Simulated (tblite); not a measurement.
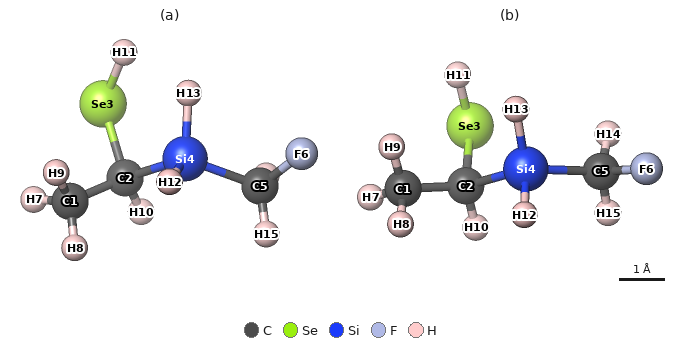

The structure of C3H9FSeSi before (left) and after (right) a relaxation, at one scale.

A ball-and-stick model, seen at a tilt.

Computed with tblite 0.8.0, GFN2-xTB geometry optimisation, gas phase. 

> Describe what moved and what it gained.

The largest moves after the best rigid fit, 0.99 Å, are those of H14 and H15. By element the largest moves are H 0.99 Å, Se 0.90 Å, F 0.37 Å, C 0.36 Å, Si 0.34 Å. Near-neighbour distances that change, for instance: Se3–H11 1.543 → 1.448 Å, C2–Si4 1.861 → 1.914 Å, C2–Se3 1.942 → 1.993 Å, C5–H14 1.128 → 1.093 Å. Bond angles that change, for instance: C2–Se3–H11 107.2° → 95.4°, Se3–C2–H10 112.5° → 102.3°, C2–Si4–C5 113.4° → 107.3°. Among other motions, groups turn about C2–Si4 by about 45°, C2–Se3 by about 40°, Si4–C5 by about 25°. Over 120 geometry steps the energy falls by 0.572 eV.

Timing: the GFN2-xTB geometry optimisation behind this (15 atoms in its input) took 1.3 s (wall time) on one thread of Arm Neoverse N1, with a peak memory of 0.18 GiB. The host was shared with other jobs, which can slow a run.
